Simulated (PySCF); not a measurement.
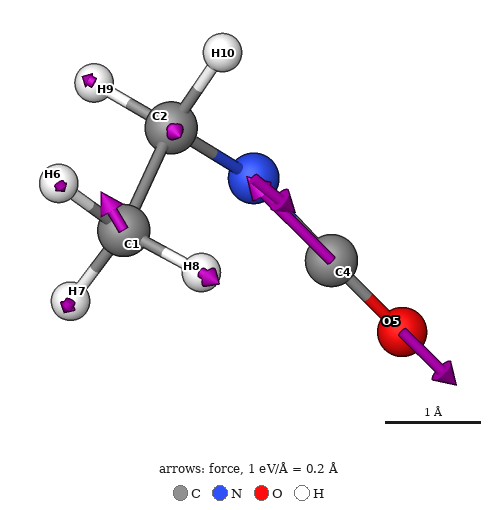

Starting geometry of C₃H₅NO with the computed forces as purple arrows. A ball-and-stick model, seen from a free direction.

The start comes from GFN2-xTB. Its atoms were then displaced at random by about 0.01 Å.

All numbers below come from PBE0-D3(BJ)/def2-SVP geometry optimisation, gas phase in PySCF 2.14.0, density-fitted response routines. 

**What follows when this structure is relaxed?**

It isn't relaxed: the largest force vector, on a C atom, is 6.62 eV/Å. The final displacements have little in common with the starting forces (cosine between the two patterns 0.19). After 7 geometry steps the energy has fallen by 0.197 eV. The largest move after the best rigid fit is that of the N atom, 0.13 Å. Largest moves by element: N 0.13 Å, O 0.12 Å, H 0.08 Å, C 0.04 Å. Some distances before and after: C–O 1.135 → 1.173 Å, C–H 1.063 → 1.101 Å, C–N 1.224 → 1.196 Å, C–N 1.405 → 1.425 Å. Among the angles between lasting bonds that change: C–C–H 107.3° → 110.4°, N–C–O 172.0° → 174.7°, H–C–H 110.9° → 108.2°. Among other motions, groups turn about C–N by about 20°. Cost: 21 s on 1 thread of Arm Neoverse V1 (shared host).
